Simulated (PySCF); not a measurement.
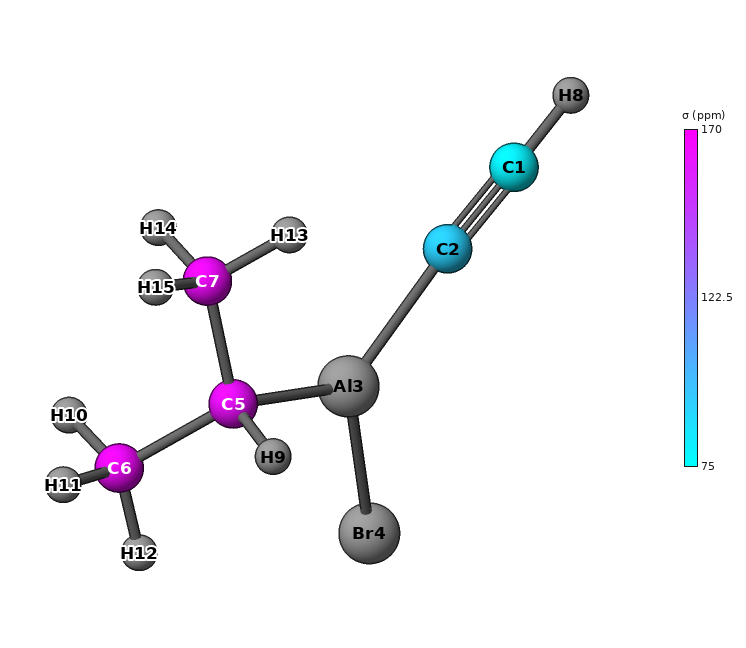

Atoms are coloured by their isotropic NMR shieldings (C only, the others grey). The computed structure is the end point of a GFN2-xTB optimisation. No frequency run is at hand to confirm it as a minimum. Level of theory: GIAO PBE0/pcSseg-1 NMR shielding, non-relativistic, gas phase (PySCF 2.14.0).

List the isotropic NMR shieldings of the C atoms.

| atom | σ (ppm) |
| --- | --- |
| C1 | 79.4 |
| C2 | 91.6 |
| C5 | 163.6 |
| C6 | 165.6 |
| C7 | 165.4 |

The geometry is semi-empirical. Around Al, Br such bond lengths and angles can be off by a tenth of an ångström or more and by several degrees, and values that hang on the shape move with them.

Run time: the PBE0/pcSseg-1 NMR shielding run behind this (15 atoms in its input) took 57 s of wall time on one thread of Arm Neoverse N1, with a peak memory of 0.82 GiB. The host was shared with other jobs, which can slow a run.
